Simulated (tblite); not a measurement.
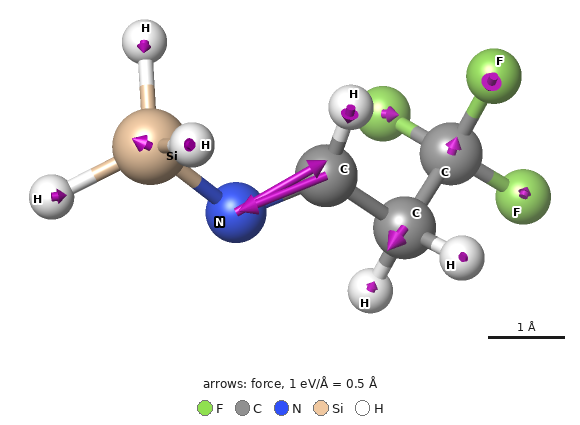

Starting geometry of C₃H₆F₃NSi with the computed forces as purple arrows. A ball-and-stick model, seen at a tilt.

Method: GFN2-xTB geometry optimisation, gas phase in tblite. 

> Is this structure relaxed? If not, where do the atoms go?

It isn't relaxed: the largest force vector, on the N atom, is 2.80 eV/Å. The final displacements have little in common with the starting forces (cosine between the two patterns 0.12). Over 147 geometry steps the energy falls by 29.7 kJ/mol. The largest move after the best rigid fit is that of an H atom, 1.21 Å. By element the largest moves are H 1.21 Å, F 0.60 Å, N 0.34 Å, C 0.18 Å, Si 0.13 Å. Near-neighbour distances that change, for instance: C–N 1.295 → 1.244 Å, H–Si 1.484 → 1.458 Å, N–Si 1.750 → 1.725 Å, C–F 1.365 → 1.342 Å. Among the angles between lasting bonds that change: C–N–Si 116.3° → 134.7°, N–Si–H 107.5° → 116.3°, N–Si–H 108.9° → 102.2°. Among other motions, groups turn about N–Si by about 60°. Cost: 2.3 s on 1 thread of Intel(R) Xeon(R) Processor @ 2.50GHz, with other jobs on the host.
